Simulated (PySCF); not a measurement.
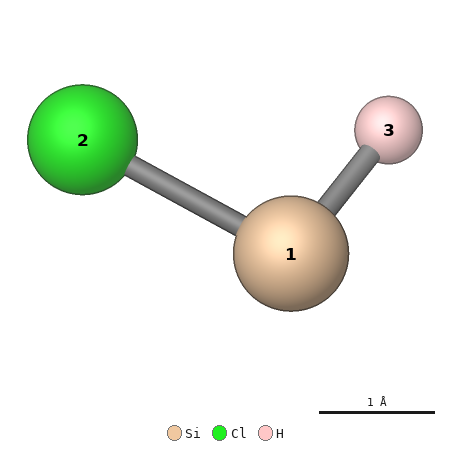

Orthographic view. Atoms fade into the background with distance from the viewer. The geometry was computed by an optimisation with PBE0-D3(BJ)/def2-SVP. No frequency run is at hand to confirm it as a minimum.

Write a Z-matrix (Å, degrees) in the order of the atom numbers, with these reference atoms: 2 to 1; 3 to 1, 2.

```
Si 
Cl   1   2.092
H    1   1.539   2    95.3
```

Time and hardware: the PBE0-D3(BJ)/def2-SVP geometry optimisation behind this (3 atoms in its input) took 1.9 s of wall time on one thread (processor not recorded).
